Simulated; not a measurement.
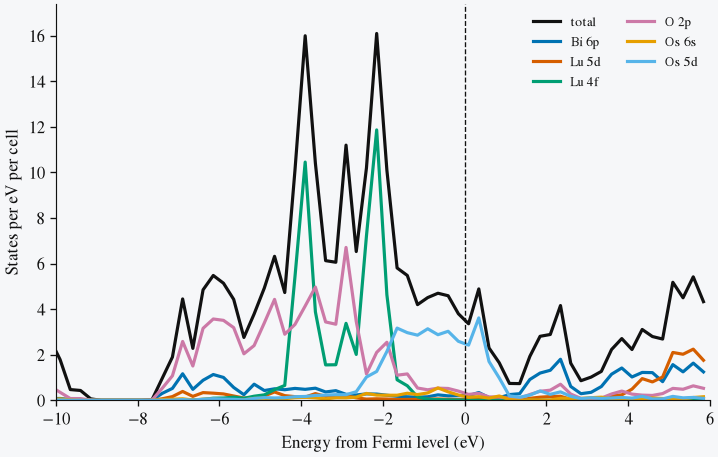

Density of states of LuBi₂OsO₄, space group P4/mmm, 8 atoms in the cell. Computed with an electronic-structure code: DFT with PBE, PAW plane waves, spin-orbit coupling, 5×5×2 k mesh, Fermi-Dirac smearing of 0.1 eV. Energies are counted from the Fermi level. The partial curves are projected on Löwdin-orthogonalised atomic shells.

It is a metal. The density of states at the Fermi level is about 3.6 per eV and cell (mean within 0.25 eV), or 0.45 per atom. By projected weight, the states within 0.3 eV of the Fermi level are Os 5d (70 %). Over the range shown, the centre of the Lu 4f weight lies 3.0 eV below the Fermi level, and the shell is essentially full.

The run is magnetic, with a net spin moment of 2.2 μB a cell, so time reversal doesn't pair the spinor levels. The structure was built from a prototype or by substitution, so it need not be a known phase. The atoms aren't at rest in this cell (largest force 4.9 eV/Å), so the relaxed material can differ. The cell is at 22 GPa in this functional.

The run behind this (8 atoms in its input) took 57 s of wall time on 4 threads (processor not recorded). The program was a development build.
